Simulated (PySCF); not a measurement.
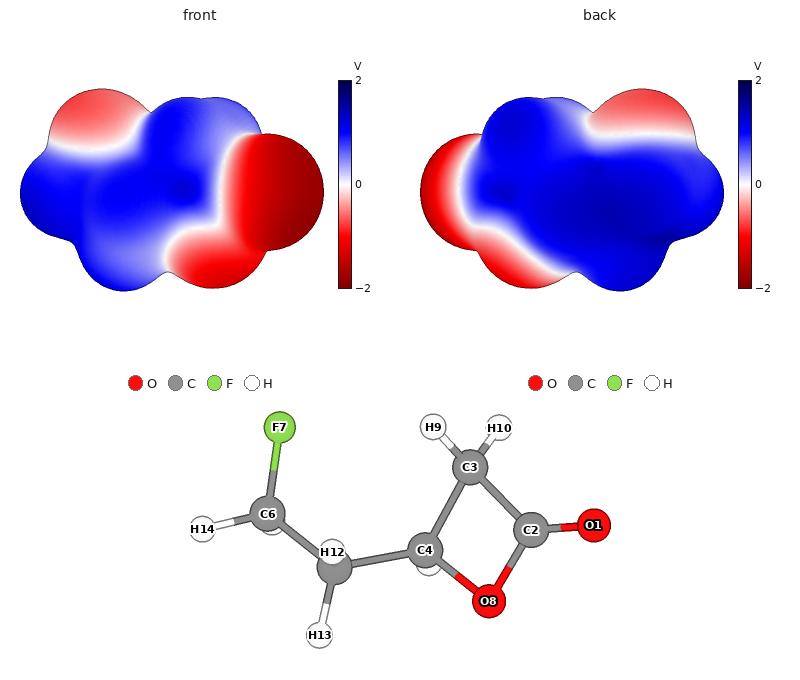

C5H7FO2 (SMILES O=C1C[C@H](CCF)O1). The molecular electrostatic potential painted on the density surface at 0.002 e/bohr³, seen from the front and from behind; the colour scale runs from red (negative) to blue (positive). The bare structure is drawn below in the same view.

Geometry: GFN2-xTB.

Theory: PBE0/pcSseg-1, SCF density, gas phase, non-relativistic in PySCF 2.14.0.

| atom | x (Å) | y (Å) | z (Å) |
| --- | --- | --- | --- |
| O | 3.4471 | 0.0851 | 0.5527 |
| C | 2.3089 | 0.0153 | 0.2255 |
| C | 1.1342 | 0.9650 | 0.1089 |
| C | 0.3957 | -0.2956 | -0.3685 |
| C | -0.7311 | -0.8185 | 0.5107 |
| C | -2.0074 | -0.0075 | 0.3362 |
| F | -1.8244 | 1.2790 | 0.7817 |
| O | 1.6082 | -1.0665 | -0.2088 |
| H | 0.7871 | 1.3872 | 1.0479 |
| H | 1.2580 | 1.7588 | -0.6221 |
| H | 0.0971 | -0.2864 | -1.4211 |
| H | -0.4179 | -0.7856 | 1.5563 |
| H | -0.9338 | -1.8571 | 0.2456 |
| H | -2.8253 | -0.4295 | 0.9278 |
| H | -2.3008 | 0.0642 | -0.7163 |

**Which sites attract a positive test charge, and which a negative one?**

A positive charge is drawn to the negative regions and a negative charge to the positive ones. The most negative region (about −1.8 V) lies over O1, the most positive (about +1.5 V) over C6. O1 is a likely acceptor of a hydrogen bond.

The PBE0/pcSseg-1 NMR shielding run behind this (15 atoms in its input) took 49 s of wall time on one thread of Arm Neoverse N1, with a peak memory of 0.76 GiB. The host was shared, so the time is rough.
